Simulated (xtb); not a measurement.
## C₃H₆N₂: molecular dynamics (part 1 of 3)

- system: C₃H₆N₂, SMILES NCC1C=N1
- method: GFN2-xTB (xtb 6.7.1 later snapshot)

The geometry comes from this level: GFN2-xTB.

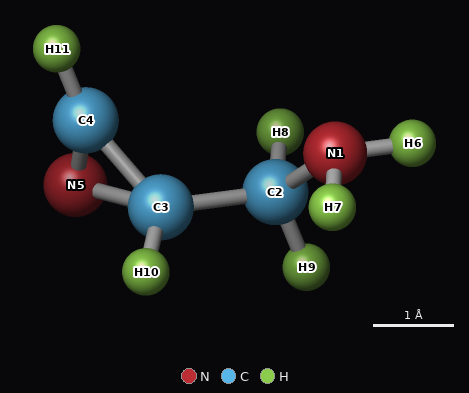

*The input geometry (ball-and-stick view, seen at a tilt; atoms are numbered from 1 in the order of the input).*

Bond lengths as drawn: C–C 1.45 to 1.51 Å, C–H 1.06 to 1.10 Å, C–N 1.25 to 1.50 Å and H–N 1.01 to 1.02 Å.

## The input (mol.sdf)
```

     RDKit          3D

 11 11  0  0  0  0  0  0  0  0999 V2000
   -0.7315    0.6999    1.2384 N   0  0  0  0  0  0  0  0  0  0  0  0
   -0.4450    0.6408   -0.1901 C   0  0  0  0  0  0  0  0  0  0  0  0
    0.7438   -0.2620   -0.4280 C   0  0  1  0  0  0  0  0  0  0  0  0
    0.5784   -1.6967   -0.5788 C   0  0  0  0  0  0  0  0  0  0  0  0
    0.7869   -1.1082   -1.6642 N   0  0  0  0  0  0  0  0  0  0  0  0
   -1.5249    1.3073    1.4113 H   0  0  0  0  0  0  0  0  0  0  0  0
    0.0641    1.0861    1.7366 H   0  0  0  0  0  0  0  0  0  0  0  0
   -1.3225    0.2204   -0.6903 H   0  0  0  0  0  0  0  0  0  0  0  0
   -0.2404    1.6299   -0.6352 H   0  0  0  0  0  0  0  0  0  0  0  0
    1.6966    0.1218   -0.0752 H   0  0  0  0  0  0  0  0  0  0  0  0
    0.3947   -2.6393   -0.1244 H   0  0  0  0  0  0  0  0  0  0  0  0
  2  1  1  0
  3  2  1  0
  4  3  1  0
  5  4  2  0
  5  3  1  0
  6  1  1  0
  7  1  1  0
  8  2  1  0
  9  2  1  0
  3 10  1  1
 11  4  1  0
M  END
$$$$
```

## File detailed.inp
```
$md
   temp=298.15
   time=1
   step=1
   dump=40
   hmass=1
   shake=0
   nvt=false
$opt
   engine=inertial
$end
```

Run on 1 thread of Arm Neoverse V2, 24 GiB of memory available, shared host.

Launched with:
```bash
xtb -I detailed.inp --omd --parallel 1 -- mol.sdf > run.log
```

## Log
```
* xtb version 6.7.1
   ID    Z sym.   atoms
    1    7 N      1, 5
    2    6 C      2-4
    3    1 H      6-11

           -------------------------------------------------
          |                Calculation Setup                |
           -------------------------------------------------

          program call               : xtb -I detailed.inp --omd --parallel 1 -- mol.sdf
          coordinate file            : mol.sdf
          omp threads                :                     1

           -------------------------------------------------
          |                 G F N 2 - x T B                 |
           -------------------------------------------------

      * Hamiltonian:
        H0-scaling (s, p, d)           1.850000    2.230000    2.230000
        zeta-weighting                 0.500000
      * Dispersion:
        s8                             2.700000
        a1                             0.520000
        a2                             5.000000
        s9                             5.000000
      * Repulsion:
        kExp                           1.500000    1.000000
        rExp                           1.000000
      * Coulomb:
        alpha                          2.000000
        third order                    shell-resolved
        anisotropic                    true
        a3                             3.000000
        a5                             4.000000
        cn-shift                       1.200000
        cn-exp                         4.000000
        max-rad                        5.000000

          ...................................................
          :                      SETUP                      :
          :.................................................:
          :  # basis functions                  26          :
          :  # atomic orbitals                  26          :
          :  # shells                           16          :
          :  # electrons                        28          :
          :  max. iterations                   250          :
          :  Hamiltonian                  GFN2-xTB          :
          :  restarted?                      false          :
          :  GBSA solvation                  false          :
          :  PC potential                    false          :
          :  electronic temp.          300.0000000     K    :
          :  accuracy                    1.0000000          :
          :  -> integral cutoff          0.2500000E+02      :
          :  -> integral neglect         0.1000000E-07      :
          :  -> SCF convergence          0.1000000E-05 Eh   :
          :  -> wf. convergence          0.1000000E-03 e    :
          :  Broyden damping             0.4000000          :
          :  net charge                          0          :
          :  unpaired electrons                  0          :
          ...................................................

 iter      E             dE          RMSdq      gap      omega  full diag
   1    -15.4054563 -0.154055E+02  0.415E+00    3.75       0.0  T
   2    -15.4246248 -0.191686E-01  0.257E+00    3.51       1.0  T
   3    -15.4237529  0.871874E-03  0.112E+00    3.27       1.0  T
   4    -15.4263956 -0.264262E-02  0.519E-01    3.11       1.0  T
   5    -15.4276205 -0.122492E-02  0.123E-01    3.04       1.0  T
   6    -15.4277207 -0.100192E-03  0.495E-02    3.07       1.0  T
   7    -15.4277265 -0.581729E-05  0.119E-02    3.08       2.5  T
   8    -15.4277266 -0.122572E-06  0.310E-03    3.08       9.7  T
   9    -15.4277266 -0.175774E-07  0.735E-04    3.08      41.0  T
  10    -15.4277266 -0.145199E-09  0.197E-04    3.08     153.2  T

   *** convergence criteria satisfied after 10 iterations ***

         #    Occupation            Energy/Eh            Energy/eV
      -------------------------------------------------------------
         1        2.0000           -0.6872645             -18.7014
       ...           ...                  ...                  ...
         8        2.0000           -0.5210158             -14.1776
         9        2.0000           -0.4873544             -13.2616
        10        2.0000           -0.4703603             -12.7992
        11        2.0000           -0.4622577             -12.5787
        12        2.0000           -0.4321819             -11.7603
        13        2.0000           -0.4018378             -10.9346
        14        2.0000           -0.3747553             -10.1976 (HOMO)
        15                         -0.2616021              -7.1186 (LUMO)
        16                         -0.0827622              -2.2521
        17                          0.0448280               1.2198
        18                          0.0729507               1.9851
        19                          0.1155692               3.1448
       ...                                ...                  ...
        26                          0.7036603              19.1476
      -------------------------------------------------------------
                  HL-Gap            0.1131532 Eh            3.0791 eV
             Fermi-level           -0.3181787 Eh           -8.6581 eV

 SCC (total)                   0 d,  0 h,  0 min,  0.003 sec
 SCC setup                      ...        0 min,  0.000 sec (  1.773%)
 Dispersion                     ...        0 min,  0.000 sec (  1.866%)
 classical contributions        ...        0 min,  0.000 sec (  0.211%)
 integral evaluation            ...        0 min,  0.000 sec ( 12.474%)
 iterations                     ...        0 min,  0.002 sec ( 51.684%)
 molecular gradient             ...        0 min,  0.001 sec ( 27.384%)
 printout                       ...        0 min,  0.000 sec (  4.329%)

         :::::::::::::::::::::::::::::::::::::::::::::::::::::
         ::                     SUMMARY                     ::
         :::::::::::::::::::::::::::::::::::::::::::::::::::::
         :: total energy             -15.217849934457 Eh    ::
         :: gradient norm              0.000805793293 Eh/a0 ::
         :: HOMO-LUMO gap              3.079056071569 eV    ::
         ::.................................................::
         :: SCC energy               -15.427722944157 Eh    ::
         :: -> isotropic ES            0.017569909703 Eh    ::
         :: -> anisotropic ES          0.002868070531 Eh    ::
         :: -> anisotropic XC          0.019505248252 Eh    ::
         :: -> dispersion             -0.005371745195 Eh    ::
         :: repulsion energy           0.209873009700 Eh    ::
         :: add. restraining           0.000000000000 Eh    ::
         :: total charge              -0.000000000000 e     ::
         :::::::::::::::::::::::::::::::::::::::::::::::::::::

      -----------------------------------------------------------
     |              Fast Inertial Relaxation Engine              |
      -----------------------------------------------------------

          ...................................................
          :                      SETUP                      :
          :.................................................:
          :   energy convergence        0.5000000E-04 Eh    :
          :   grad. convergence         0.4000000E-02 Eh/a0 :
          :   optimization log               true           :
          :   writing optlog all                1     steps :
          :   Hessian reset                    20     steps :
          :   time step scaling                 5     steps :
          :   maximium step len.        1.0000000     a0    :
          :   initial time step         0.2500000     fs    :
          :   maximum time step         1.2500000     fs    :
          :   power reset thr           0.0000000     au    :
          :   alpha parameter           0.1000000           :
          :   BFGS update                   false           :
          :   preconditioning               false           :
          ...................................................

........................................................................
.............................. CYCLE    1 ..............................
........................................................................

 iter      E             dE          RMSdq      gap      omega  full diag
   1    -15.4277302 -0.154277E+02  0.234E-04    3.08       0.0  T
   2    -15.4277302 -0.547011E-10  0.131E-04    3.08     229.7  T
   3    -15.4277302 -0.193268E-11  0.606E-05    3.08     497.2  T
     SCC iter.                  ...        0 min,  0.001 sec
     gradient                   ...        0 min,  0.001 sec
 * total energy  :   -15.2178500 Eh     change    :  -0.7331546E-07 Eh
   gradient norm :     0.0007440 Eh/a0  converged?    E=T G=T D=T
   time step     :     0.2500000 fs     power     :   0.3723595E-11
   step length   :     0.0000944 a0     speed     :   0.9137312E-05

   *** GEOMETRY OPTIMIZATION CONVERGED AFTER 1 CYCLES ***

------------------------------------------------------------------------
 total energy gain   :        -0.0000001 Eh       -0.0000 kcal/mol
 total RMSD          :         0.0000285 a0        0.0000 Å
 total power (kW/mol):        -0.0001925 (step)   -0.0922 (real)
------------------------------------------------------------------------

 FIRE (total)                  0 d,  0 h,  0 min,  0.002 sec
 setup                          ...        0 min,  0.000 sec (  3.843%)
 velocities                     ...        0 min,  0.000 sec (  0.045%)
 propagation                    ...        0 min,  0.000 sec (  0.061%)
 singlepoint calculation        ...        0 min,  0.002 sec ( 88.207%)
 log and printout               ...        0 min,  0.000 sec (  6.116%)
 preconditioner                 ...        0 min,  0.000 sec (  0.038%)
 model hessian                  ...        0 min,  0.000 sec (  0.038%)
                                ...        0 min,  0.000 sec (  0.000%)

================
 final structure:
================
 xtb: 6.7.1

 11 11  0     0  0            999 V2000
   -0.7315    0.6999    1.2384 N   0  0  0  0  0  0  0  0  0  0  0  0
   -0.4450    0.6408   -0.1901 C   0  0  0  0  0  0  0  0  0  0  0  0
    0.7438   -0.2620   -0.4280 C   0  0  0  0  0  0  0  0  0  0  0  0
    0.5784   -1.6967   -0.5788 C   0  0  0  0  0  0  0  0  0  0  0  0
    0.7869   -1.1082   -1.6642 N   0  0  0  0  0  0  0  0  0  0  0  0
   -1.5249    1.3073    1.4113 H   0  0  0  0  0  0  0  0  0  0  0  0
    0.0641    1.0861    1.7366 H   0  0  0  0  0  0  0  0  0  0  0  0
   -1.3225    0.2204   -0.6903 H   0  0  0  0  0  0  0  0  0  0  0  0
   -0.2404    1.6299   -0.6352 H   0  0  0  0  0  0  0  0  0  0  0  0
    1.6966    0.1218   -0.0752 H   0  0  0  0  0  0  0  0  0  0  0  0
    0.3947   -2.6393   -0.1244 H   0  0  0  0  0  0  0  0  0  0  0  0
  2  1  1  0  0  0  0
  3  2  1  0  0  0  0
  4  3  1  0  0  0  0
  5  4  2  0  0  0  0
  5  3  1  0  0  0  0
  6  1  1  0  0  0  0
  7  1  1  0  0  0  0
  8  2  1  0  0  0  0
  9  2  1  0  0  0  0
  3 10  1  0  0  0  0
 11  4  1  0  0  0  0
M  END
$$$$

 Bond Distances (Angstroems)
 ---------------------------
N1-C2=1.4581         N1-H6=1.0141         N1-H7=1.0151         C2-N1=1.4581         C2-C3=1.5116         C2-H8=1.0940
C2-H9=1.1038         C3-C2=1.5116         C3-C4=1.4520         C3-N5=1.4986         C3-H10=1.0861        C4-C3=1.4520
C4-N5=1.2521         C4-H11=1.0624        N5-C3=1.4986         N5-C4=1.2521         H6-N1=1.0141         H7-N1=1.0151
H8-C2=1.0940         H9-C2=1.1038         H10-C3=1.0861        H11-C4=1.0624
 C  H  Rav=1.0866 sigma=0.0153  Rmin=1.0624  Rmax=1.1038     4
 C  C  Rav=1.4818 sigma=0.0298  Rmin=1.4520  Rmax=1.5116     2
 N  H  Rav=1.0146 sigma=0.0005  Rmin=1.0141  Rmax=1.0151     2
 N  C  Rav=1.4030 sigma=0.1079  Rmin=1.2521  Rmax=1.4986     3

 selected bond angles (degree)
 --------------------
H6-N1-C2=110.18                H7-N1-C2=110.01                H7-N1-H6=107.56                C3-C2-N1=109.45
H8-C2-N1=107.81                H8-C2-C3=109.23                H9-C2-N1=113.28                H9-C2-C3=109.02
H9-C2-H8=107.98                C4-C3-C2=121.12                N5-C3-C2=119.32                N5-C3-C4= 50.19
H10-C3-C2=115.32               H10-C3-C4=118.87               H10-C3-N5=116.25               N5-C4-C3= 66.84
H11-C4-C3=148.42               H11-C4-N5=144.74               C4-N5-C3= 62.97

 selected dihedral angles (degree)
 ---------------------------------
C3-C2-N1-H6=179.69            C3-C2-N1-H7= 61.27            H8-C2-N1-H6=298.40            H8-C2-N1-H7=179.97
H9-C2-N1-H6= 57.81            H9-C2-N1-H7=299.39            C4-C3-C2-N1= 86.26            C4-C3-C2-H8=328.44
C4-C3-C2-H9=210.66            N5-C3-C2-N1=145.01            N5-C3-C2-H8= 27.19            N5-C3-C2-H9=269.42
H10-C3-C2-N1=290.80           H10-C3-C2-H8=172.97           H10-C3-C2-H9= 55.20           N5-C4-C3-C2=103.97
N5-C4-C3-H10=258.59           H11-C4-C3-C2=284.70           H11-C4-C3-N5=180.73           H11-C4-C3-H10= 79.32
C4-N5-C3-C2=252.32            C4-N5-C3-H10=106.85           C3-N5-C4-H11=179.34
           -------------------------------------------------
          |                Final Singlepoint                |
           -------------------------------------------------

          ...................................................
          :                      SETUP                      :
          :.................................................:
          :  # basis functions                  26          :
          :  # atomic orbitals                  26          :
          :  # shells                           16          :
          :  # electrons                        28          :
          :  max. iterations                   250          :
          :  Hamiltonian                  GFN2-xTB          :
          :  restarted?                      false          :
          :  GBSA solvation                  false          :
          :  PC potential                    false          :
          :  electronic temp.          300.0000000     K    :
          :  accuracy                    1.0000000          :
          :  -> integral cutoff          0.2500000E+02      :
          :  -> integral neglect         0.1000000E-07      :
          :  -> SCF convergence          0.1000000E-05 Eh   :
          :  -> wf. convergence          0.1000000E-03 e    :
          :  Broyden damping             0.4000000          :
          :  net charge                          0          :
          :  unpaired electrons                  0          :
          ...................................................

 iter      E             dE          RMSdq      gap      omega  full diag
   1    -15.4277302 -0.154277E+02  0.133E-05    3.08       0.0  T
   2    -15.4277302 -0.138556E-12  0.654E-06    3.08    4611.7  T
   3    -15.4277302  0.408562E-13  0.364E-06    3.08    8290.2  T

   *** convergence criteria satisfied after 3 iterations ***

         #    Occupation            Energy/Eh            Energy/eV
      -------------------------------------------------------------
         1        2.0000           -0.6872710             -18.7016
       ...           ...                  ...                  ...
         8        2.0000           -0.5210177             -14.1776
         9        2.0000           -0.4873545             -13.2616
        10        2.0000           -0.4703608             -12.7992
        11        2.0000           -0.4622629             -12.5788
        12        2.0000           -0.4321776             -11.7602
        13        2.0000           -0.4018381             -10.9346
        14        2.0000           -0.3747562             -10.1976 (HOMO)
        15                         -0.2615998              -7.1185 (LUMO)
        16                         -0.0827361              -2.2514
        17                          0.0448369               1.2201
        18                          0.0729531               1.9852
        19                          0.1155653               3.1447
       ...                                ...                  ...
        26                          0.7036978              19.1486
      -------------------------------------------------------------
                  HL-Gap            0.1131564 Eh            3.0791 eV
             Fermi-level           -0.3181780 Eh           -8.6581 eV

 SCC (total)                   0 d,  0 h,  0 min,  0.002 sec
 SCC setup                      ...        0 min,  0.000 sec (  1.852%)
 Dispersion                     ...        0 min,  0.000 sec (  1.080%)
 classical contributions        ...        0 min,  0.000 sec (  0.379%)
 integral evaluation            ...        0 min,  0.000 sec ( 20.957%)
 iterations                     ...        0 min,  0.001 sec ( 27.327%)
 molecular gradient             ...        0 min,  0.001 sec ( 44.722%)
 printout                       ...        0 min,  0.000 sec (  3.222%)
```

The xtb run behind this (11 atoms in its input) took 2.4 s on one thread of Arm Neoverse V2. The machine was shared, so the time is rough.
